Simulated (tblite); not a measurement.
# Geometry relaxation of CH₅Al (part 1 of 2)

CH₅Al, SMILES [CH3][AlH2], computed with GFN2-xTB geometry optimisation, gas phase (tblite 0.8.0).

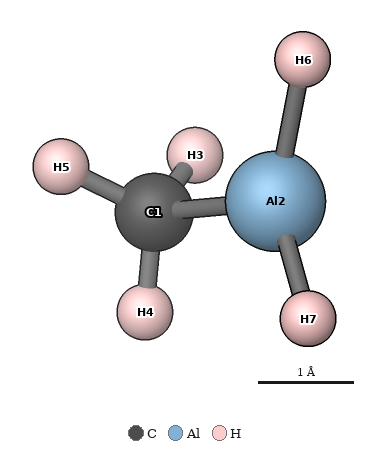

The starting structure (ball-and-stick view, seen at a tilt; atoms are numbered from 1 in the order of the input). Sticks mark near contacts.

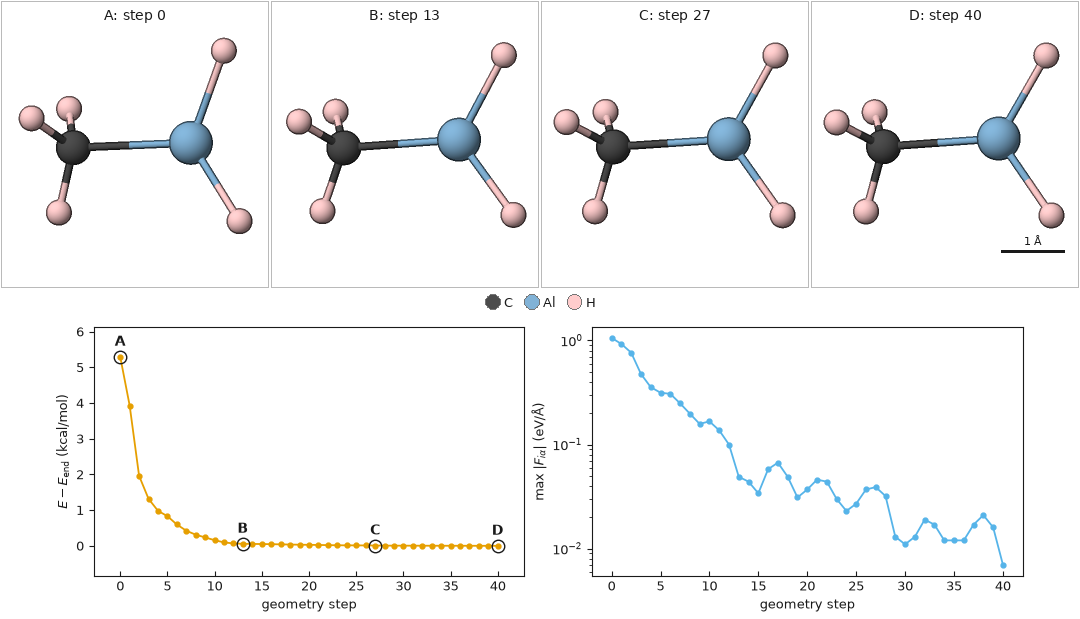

Frames of the relaxation (ball-and-stick view, seen at a tilt) above the curves, on which the letters mark them (steps are counted from 0).

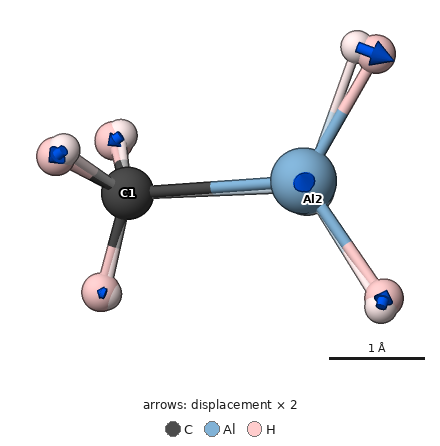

Start (faint) and end (solid) with the displacements as blue arrows, magnified 2 times (ball-and-stick view, seen at a tilt). The two geometries are laid on each other by the best rigid fit. H6 moves most after the best rigid fit: 0.22 Å. By element the largest moves are H 0.22 Å, Al 0.15 Å, C 0.02 Å. Among the contacts that change: Al2–H6 1.600 → 1.551 Å, Al2–H7 1.592 → 1.552 Å, C1–H5 1.128 → 1.097 Å, C1–H4 1.085 → 1.098 Å. Among the angles that change: C1–Al2–H6 114.1° → 124.2°, H6–Al2–H7 120.0° → 112.5°, H4–C1–H5 113.1° → 106.3°. The energy falls by 5.29 kcal/mol in 40 geometry steps. The largest force component goes from 1.1 to 0.007 eV/Å. (Atoms are counted from 1 in the order of the input.)

The input and output of the run follow.

Input
```
{"job": {"kind": "relax", "xc": "GFN2-xTB", "basis": "xTB"}, "charge": 0, "multiplicity": 1}
C     -0.916700    -0.097400    -0.011100
Al     1.052300     0.050500    -0.147000
H     -1.330100     0.584000    -0.767600
H     -1.170600    -1.137000    -0.191800
H     -1.269000     0.275500     0.994000
H      1.612100     1.533100     0.072700
H      2.028800    -1.199000    -0.003400
```

The first line tells a small driver script what to run in tblite; the rest is the geometry in Å.

Run as:
```bash
OMP_NUM_THREADS=1 python <driver script> task.json out
```

The program's output
```
step      E/eV     max force
  0    -155.87459    1.125
  1    -155.93376    0.979
  2    -156.01920    0.963
  3    -156.04706    0.675
  4    -156.06165    0.380
  5    -156.06818    0.325
  6    -156.07828    0.390
  7    -156.08584    0.310
  8    -156.09068    0.243
  9    -156.09398    0.177
 10    -156.09735    0.201
 11    -156.10000    0.165
 12    -156.10130    0.101
 13    -156.10172    0.052
 14    -156.10188    0.051
 15    -156.10201    0.041
 16    -156.10218    0.060
 17    -156.10240    0.069
 18    -156.10264    0.053
 19    -156.10283    0.039
 20    -156.10298    0.041
 21    -156.10314    0.052
 22    -156.10334    0.051
 23    -156.10351    0.037
 24    -156.10360    0.026
 25    -156.10365    0.028
 26    -156.10372    0.039
 27    -156.10383    0.053
 28    -156.10393    0.042
 29    -156.10398    0.018
 30    -156.10400    0.013
 31    -156.10402    0.015
 32    -156.10404    0.022
 33    -156.10407    0.019
 34    -156.10408    0.012
 35    -156.10409    0.012
 36    -156.10411    0.014
 37    -156.10413    0.023
 38    -156.10416    0.026
 39    -156.10419    0.017
 40    -156.10420    0.007
```

Trajectory as extended XYZ (Å, eV, eV/Å), 41 frames, from step=0 to step=40
```
7
Properties=species:S:1:pos:R:3:forces:R:3 step=0 energy=-155.87459
C    -0.9167   -0.0974   -0.0111    0.6260   0.7630   0.4180
Al    1.0523    0.0505   -0.1470    0.2400   0.2870   1.0590
H    -1.3301    0.5840   -0.7676   -0.3960  -0.3370   0.0830
H    -1.1706   -1.1370   -0.1918   -0.6630  -0.0290   0.0610
H    -1.2690    0.2755    0.9940    0.1360  -0.5890  -0.9490
H     1.6121    1.5331    0.0727    0.1490  -0.5030  -0.3460
H     2.0288   -1.1990   -0.0034   -0.0910   0.4080  -0.3260
7
Properties=species:S:1:pos:R:3:forces:R:3 step=1 energy=-155.93376
C    -0.9077   -0.0865   -0.0051    0.4650   0.0890  -0.0740
Al    1.0557    0.0546   -0.1318    0.2310   0.2190   0.9260
H    -1.3358    0.5792   -0.7664   -0.3400  -0.2630   0.0760
H    -1.1801   -1.1374   -0.1909   -0.4580   0.3500   0.1270
H    -1.2671    0.2671    0.9804   -0.0200  -0.3650  -0.4640
H     1.6142    1.5260    0.0678    0.1890  -0.4030  -0.3020
H     2.0275   -1.1932   -0.0081   -0.0660   0.3730  -0.2890
7
Properties=species:S:1:pos:R:3:forces:R:3 step=2 energy=-156.01920
C    -0.8823   -0.0740   -0.0030    0.0230  -0.5860  -0.7640
Al    1.0675    0.0665   -0.0835    0.1430  -0.0150   0.4900
H    -1.3537    0.5650   -0.7625   -0.1310  -0.1310   0.0490
H    -1.2056   -1.1242   -0.1853   -0.1070   0.5030   0.1190
H    -1.2663    0.2460    0.9512   -0.2720   0.0450   0.4250
H     1.6233    1.5044    0.0520    0.3110  -0.0640  -0.1560
H     2.0238   -1.1739   -0.0231    0.0340   0.2480  -0.1630
7
Properties=species:S:1:pos:R:3:forces:R:3 step=3 energy=-156.04706
C    -0.8715   -0.0751   -0.0126   -0.2300  -0.4770  -0.4180
Al    1.0744    0.0710   -0.0560    0.0440  -0.0990   0.2470
H    -1.3630    0.5569   -0.7601   -0.0690  -0.0290  -0.0500
H    -1.2184   -1.1131   -0.1816   -0.0320   0.2800   0.0380
H    -1.2698    0.2375    0.9448   -0.1790   0.0710   0.3490
H     1.6320    1.4947    0.0431    0.3610   0.0960  -0.0780
H     2.0229   -1.1621   -0.0318    0.1050   0.1580  -0.0890
7
Properties=species:S:1:pos:R:3:forces:R:3 step=4 energy=-156.06165
C    -0.8696   -0.0812   -0.0221   -0.2710  -0.1130   0.0180
Al    1.0791    0.0719   -0.0349   -0.0780  -0.0670   0.0710
H    -1.3700    0.5516   -0.7601   -0.0330   0.0220  -0.1050
H    -1.2275   -1.1037   -0.1793   -0.0810  -0.0740  -0.0480
H    -1.2741    0.2326    0.9446   -0.0550   0.0260   0.1210
H     1.6442    1.4908    0.0363    0.3560   0.1320  -0.0240
H     2.0246   -1.1521   -0.0387    0.1620   0.0740  -0.0330
7
Properties=species:S:1:pos:R:3:forces:R:3 step=5 energy=-156.06818
C    -0.8735   -0.0852   -0.0254   -0.2060   0.0780   0.1790
Al    1.0795    0.0712   -0.0250   -0.1190   0.0030  -0.0060
H    -1.3735    0.5497   -0.7619   -0.0170   0.0220  -0.0970
H    -1.2328   -1.1016   -0.1792   -0.1240  -0.2260  -0.0750
H    -1.2768    0.2310    0.9464   -0.0210  -0.0010   0.0100
H     1.6555    1.4915    0.0331    0.3150   0.0810  -0.0030
H     2.0282   -1.1468   -0.0421    0.1720   0.0420  -0.0080
7
Properties=species:S:1:pos:R:3:forces:R:3 step=6 energy=-156.07828
C    -0.8839   -0.0905   -0.0277   -0.0800   0.2330   0.3020
Al    1.0774    0.0706   -0.0098   -0.1230   0.1210  -0.1240
H    -1.3792    0.5473   -0.7668    0.0050   0.0050  -0.0430
H    -1.2441   -1.1031   -0.1808   -0.1470  -0.3070  -0.0800
H    -1.2820    0.2288    0.9505   -0.0180  -0.0300  -0.1120
H     1.6806    1.4940    0.0280    0.2140  -0.0430   0.0280
H     2.0379   -1.1373   -0.0476    0.1490   0.0220   0.0280
7
Properties=species:S:1:pos:R:3:forces:R:3 step=7 energy=-156.08584
C    -0.8951   -0.0932   -0.0260    0.0120   0.1840   0.2490
Al    1.0733    0.0721   -0.0004   -0.0670   0.1710  -0.1950
H    -1.3836    0.5455   -0.7716    0.0210  -0.0220   0.0290
H    -1.2554   -1.1086   -0.1833   -0.1090  -0.1990  -0.0450
H    -1.2876    0.2274    0.9540   -0.0630  -0.0330  -0.1360
H     1.7060    1.4957    0.0246    0.1160  -0.1420   0.0470
H     2.0490   -1.1291   -0.0514    0.0900   0.0420   0.0500
7
Properties=species:S:1:pos:R:3:forces:R:3 step=8 energy=-156.09068
C    -0.9033   -0.0939   -0.0217    0.0610   0.0390   0.0930
Al    1.0694    0.0757    0.0009    0.0020   0.1410  -0.1980
H    -1.3855    0.5444   -0.7743    0.0240  -0.0410   0.0820
H    -1.2636   -1.1148   -0.1857   -0.0470  -0.0250   0.0040
H    -1.2930    0.2268    0.9556   -0.1180  -0.0180  -0.0800
H     1.7247    1.4948    0.0236    0.0540  -0.1760   0.0470
H     2.0579   -1.1232   -0.0525    0.0240   0.0800   0.0520
7
Properties=species:S:1:pos:R:3:forces:R:3 step=9 energy=-156.09398
C    -0.9075   -0.0942   -0.0175    0.0730  -0.0790  -0.0410
Al    1.0670    0.0802   -0.0031    0.0440   0.0670  -0.1580
H    -1.3860    0.5432   -0.7743    0.0170  -0.0420   0.0950
H    -1.2689   -1.1189   -0.1871    0.0060   0.1000   0.0390
H    -1.2986    0.2265    0.9555   -0.1470  -0.0020  -0.0100
H     1.7369    1.4912    0.0242    0.0300  -0.1530   0.0350
H     2.0638   -1.1182   -0.0520   -0.0220   0.1090   0.0410
7
Properties=species:S:1:pos:R:3:forces:R:3 step=10 energy=-156.09735
C    -0.9097   -0.0953   -0.0136    0.0570  -0.1480  -0.1240
Al    1.0655    0.0862   -0.0100    0.0610  -0.0350  -0.0910
H    -1.3862    0.5410   -0.7723    0.0050  -0.0250   0.0740
H    -1.2744   -1.1212   -0.1877    0.0530   0.1670   0.0600
H    -1.3071    0.2258    0.9545   -0.1430   0.0060   0.0440
H     1.7496    1.4842    0.0255    0.0230  -0.0870   0.0160
H     2.0690   -1.1109   -0.0506   -0.0570   0.1210   0.0210
7
Properties=species:S:1:pos:R:3:forces:R:3 step=11 energy=-156.10000
C    -0.9101   -0.0975   -0.0113    0.0190  -0.1170  -0.1070
Al    1.0654    0.0910   -0.0168    0.0450  -0.1080  -0.0250
H    -1.3867    0.5384   -0.7692   -0.0030   0.0010   0.0300
H    -1.2790   -1.1208   -0.1871    0.0750   0.1370   0.0540
H    -1.3169    0.2245    0.9532   -0.0980   0.0000   0.0480
H     1.7615    1.4761    0.0265    0.0240  -0.0120  -0.0010
H     2.0725   -1.1019   -0.0494   -0.0620   0.0990   0.0010
7
Properties=species:S:1:pos:R:3:forces:R:3 step=12 energy=-156.10130
C    -0.9095   -0.0995   -0.0112   -0.0070  -0.0250  -0.0340
Al    1.0661    0.0919   -0.0201    0.0110  -0.1000   0.0080
H    -1.3873    0.5368   -0.7671   -0.0020   0.0160  -0.0040
H    -1.2808   -1.1188   -0.1859    0.0630   0.0480   0.0310
H    -1.3237    0.2233    0.9523   -0.0460  -0.0130   0.0170
H     1.7686    1.4712    0.0268    0.0210   0.0190  -0.0090
H     2.0734   -1.0950   -0.0489   -0.0400   0.0540  -0.0090
7
Properties=species:S:1:pos:R:3:forces:R:3 step=13 energy=-156.10172
C    -0.9092   -0.1001   -0.0116   -0.0110   0.0330   0.0130
Al    1.0666    0.0904   -0.0205   -0.0090  -0.0490   0.0140
H    -1.3876    0.5365   -0.7666    0.0000   0.0180  -0.0150
H    -1.2803   -1.1175   -0.1850    0.0450  -0.0110   0.0140
H    -1.3263    0.2225    0.9520   -0.0220  -0.0170  -0.0050
H     1.7707    1.4701    0.0266    0.0130   0.0100  -0.0100
H     2.0728   -1.0921   -0.0491   -0.0160   0.0160  -0.0110
7
Properties=species:S:1:pos:R:3:forces:R:3 step=14 energy=-156.10188
C    -0.9093   -0.0998   -0.0117   -0.0080   0.0440   0.0250
Al    1.0666    0.0888   -0.0202   -0.0150  -0.0050   0.0130
H    -1.3877    0.5369   -0.7668    0.0020   0.0140  -0.0140
H    -1.2791   -1.1171   -0.1844    0.0350  -0.0270   0.0050
H    -1.3273    0.2220    0.9520   -0.0170  -0.0150  -0.0100
H     1.7712    1.4701    0.0263    0.0050  -0.0070  -0.0100
H     2.0721   -1.0911   -0.0494   -0.0010  -0.0050  -0.0100
7
Properties=species:S:1:pos:R:3:forces:R:3 step=15 energy=-156.10201
C    -0.9096   -0.0989   -0.0115   -0.0050   0.0340   0.0220
Al    1.0663    0.0875   -0.0199   -0.0150   0.0310   0.0120
H    -1.3876    0.5375   -0.7671    0.0010   0.0080  -0.0090
H    -1.2772   -1.1172   -0.1839    0.0300  -0.0230   0.0000
H    -1.3285    0.2215    0.9520   -0.0190  -0.0080  -0.0050
H     1.7717    1.4700    0.0259   -0.0010  -0.0210  -0.0100
H     2.0716   -1.0905   -0.0497    0.0080  -0.0210  -0.0100
7
Properties=species:S:1:pos:R:3:forces:R:3 step=16 energy=-156.10218
C    -0.9102   -0.0974   -0.0108   -0.0020   0.0100   0.0090
Al    1.0657    0.0866   -0.0196   -0.0080   0.0580   0.0130
H    -1.3875    0.5383   -0.7677    0.0000  -0.0010  -0.0010
H    -1.2743   -1.1177   -0.1831    0.0280  -0.0060  -0.0060
H    -1.3308    0.2206    0.9520   -0.0240   0.0020   0.0040
H     1.7726    1.4693    0.0254   -0.0050  -0.0290  -0.0100
H     2.0712   -1.0900   -0.0503    0.0120  -0.0330  -0.0100
7
Properties=species:S:1:pos:R:3:forces:R:3 step=17 energy=-156.10240
C    -0.9110   -0.0953   -0.0097    0.0010  -0.0190  -0.0060
Al    1.0647    0.0864   -0.0190    0.0040   0.0670   0.0140
H    -1.3874    0.5393   -0.7684   -0.0030  -0.0130   0.0080
H    -1.2698   -1.1182   -0.1821    0.0240   0.0150  -0.0130
H    -1.3348    0.2195    0.9520   -0.0290   0.0140   0.0150
H     1.7742    1.4676    0.0244   -0.0060  -0.0250  -0.0090
H     2.0709   -1.0894   -0.0514    0.0080  -0.0380  -0.0090
```

Run time: the GFN2-xTB geometry optimisation behind this (7 atoms in its input) took 0.1 s of wall time on one thread of AMD EPYC 7B13. The host was shared with other jobs, which can slow a run.
